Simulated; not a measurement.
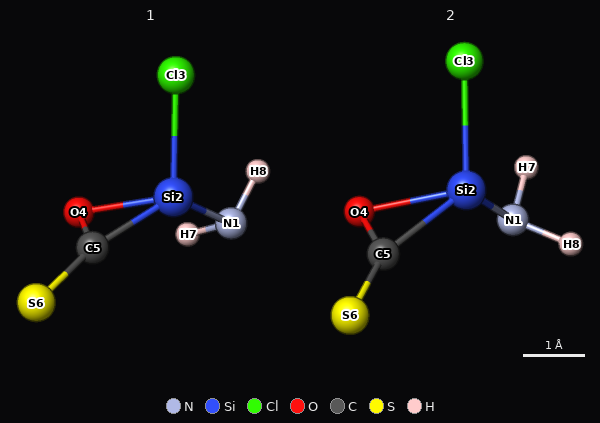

Two geometries of CH2ClNOSSi, drawn at one scale. One is the start of a relaxation, the other its converged end. A ball-and-stick model, seen from a free direction.

Theory: UKS PBE-D4/STO-3G. Set-up: collinear spin; force threshold 0.02 eV/Å; at most 40 steps.

Which of the two is the end point?

Structure 2 is the relaxed one. The run prepares the start of a later molecular dynamics calculation, from a guessed geometry. The largest move after the best rigid fit is that of H7, 1.29 Å. By element the largest moves are H 1.29 Å, S 0.42 Å, N 0.41 Å, Cl 0.37 Å, O 0.33 Å, C 0.22 Å. Near-neighbour distances that change, for instance: Si2–C5 1.686 → 1.911 Å, Si2–O4 1.672 → 1.843 Å, O4–C5 1.256 → 1.385 Å, Si2–Cl3 2.040 → 2.149 Å. Bond angles that change, for instance: O4–C5–S6 131.8° → 141.6°, Si2–C5–S6 160.8° → 152.7°, Si2–N1–H7 102.0° → 108.9°. Among other motions, torsion angles change about N1–Si2 by about 100°. The energy falls by 190.5 kJ/mol in 18 geometry steps. The largest force component goes from 10 to 0.0045 eV/Å. The run took 97 s on 1 thread of Arm Neoverse V1, on a shared host, peak memory 0.23 GiB.

Limits of the set-up: STO-3G is a minimal basis, so the numbers are rough.
